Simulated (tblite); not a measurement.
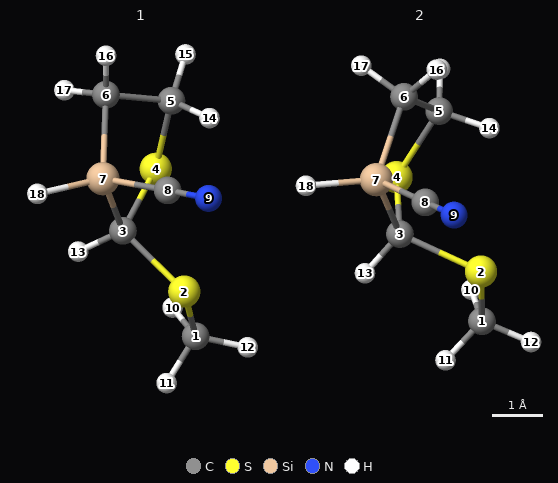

Two geometries of C$_{5}$H$_{9}$NS$_{2}$Si, drawn at one scale. One is the start of a relaxation, the other its converged end. Style: ball-and-stick. Shown from a free direction.

Computed with GFN2-xTB geometry optimisation, gas phase (tblite). 

Which one is relaxed?

Answer. Structure 2 is the relaxed one. H16 moves most after the best rigid fit: 1.09 Å. Largest moves by element: H 1.09 Å, N 0.91 Å, S 0.82 Å, C 0.60 Å, Si 0.13 Å. Some distances before and after: S2–C3 1.777 → 1.825 Å, C3–Si7 1.869 → 1.916 Å, Si7–C8 1.822 → 1.865 Å, C6–Si7 1.876 → 1.909 Å. Among the angles between lasting bonds that change: C1–S2–C3 107.3° → 98.8°, C5–C6–Si7 98.8° → 106.8°, S4–C5–C6 101.8° → 109.5°. Among other motions, torsion angles change about C6–Si7 by about 45°, C3–Si7 by about 40°, C1–S2 by about 35°. Over 137 geometry steps the energy falls by 0.693 eV.

Cost: the GFN2-xTB geometry optimisation behind this (18 atoms in its input) needed 1.2 s of wall time on one thread of Intel Xeon 6975P-C, with a peak memory of 0.18 GiB. The host was shared with other jobs, which can slow a run.
